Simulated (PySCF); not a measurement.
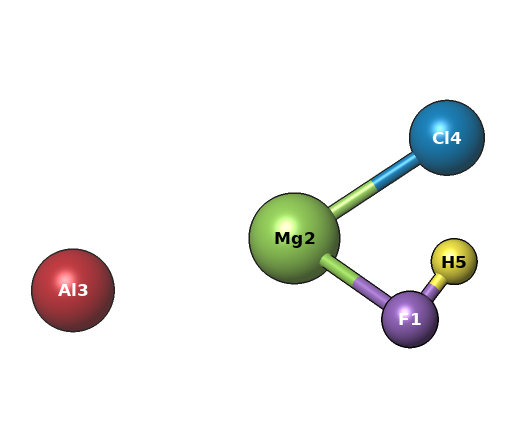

Computed geometry: PBE0-D4/def2-TZVP optimisation. No frequency run is at hand to confirm it as a minimum.

What are the angles Mg2–F1–H5, F1–Mg2–Cl4?

```json
{"angle": "Mg2–F1–H5", "degrees": "81.8"}
{"angle": "F1–Mg2–Cl4", "degrees": "75.3"}
```

The PBE0-D4/def2-TZVP run behind this (5 atoms in its input) took 56 s of wall time on 2 threads of Intel Xeon at 2.6 GHz. The host was shared with other jobs, which can slow a run.
